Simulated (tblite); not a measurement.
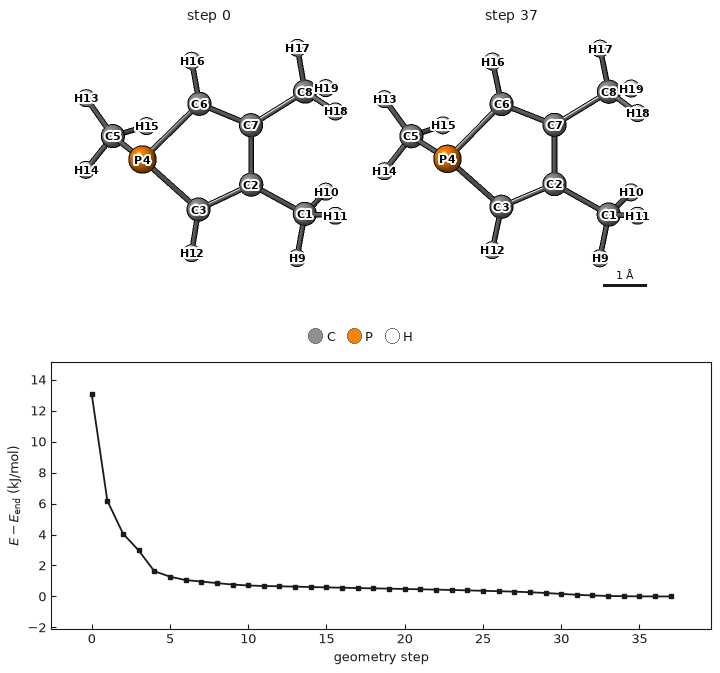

First and last geometry of a relaxation of C$_{7}$H$_{11}$P, with the history of the run. A ball-and-stick model, seen at a tilt.

Method: GFN2-xTB geometry optimisation, gas phase (tblite 0.8.0). 

### What do the curves and the structures tell?

It converged. After 37 geometry steps the energy has fallen by 13.1 kJ/mol. The largest move after the best rigid fit is that of H15, 0.13 Å. Largest moves by element: H 0.13 Å, C 0.11 Å, P 0.08 Å. Near-neighbour distances that change, for instance: P4–C6 1.872 → 1.803 Å, C3–P4 1.848 → 1.803 Å, P4–C5 1.826 → 1.860 Å, C1–C2 1.477 → 1.492 Å. Among the angles between lasting bonds that change: H14–C5–H15 107.1° → 110.1°, P4–C3–H12 125.6° → 122.9°, C2–C7–C6 115.6° → 113.3°.

Timing: the GFN2-xTB geometry optimisation behind this (19 atoms in its input) took 0.26 s of wall time on one thread of Arm Neoverse V1, with a peak memory of 0.18 GiB. The host was shared with other jobs.
